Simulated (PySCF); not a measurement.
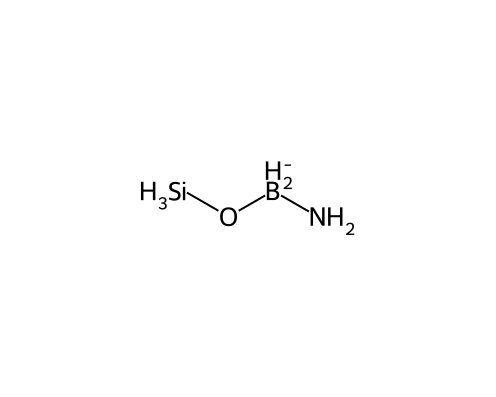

The species has charge −1 and is a spin singlet. The computed structure is the end point of a GFN2-xTB optimisation. No frequency run is at hand to confirm it as a minimum. Method: CAM-B3LYP/def2-SVPD, gas phase (PySCF 2.14.0).

Computed properties:

The species is BH₇NOSi⁻ (`N[BH2-]O[SiH3]`).
- HOMO energy (Kohn–Sham orbital): −2.43 eV
- mean static polarisability: 68.0 bohr³

The geometry is semi-empirical. Around B, Si such bond lengths and angles can be off by a tenth of an ångström or more and by several degrees, and values that hang on the shape move with them.

Cost: the TDDFT CAM-B3LYP/def2-SVPD run behind this (11 atoms in its input) took 15 s on one thread (processor not recorded).
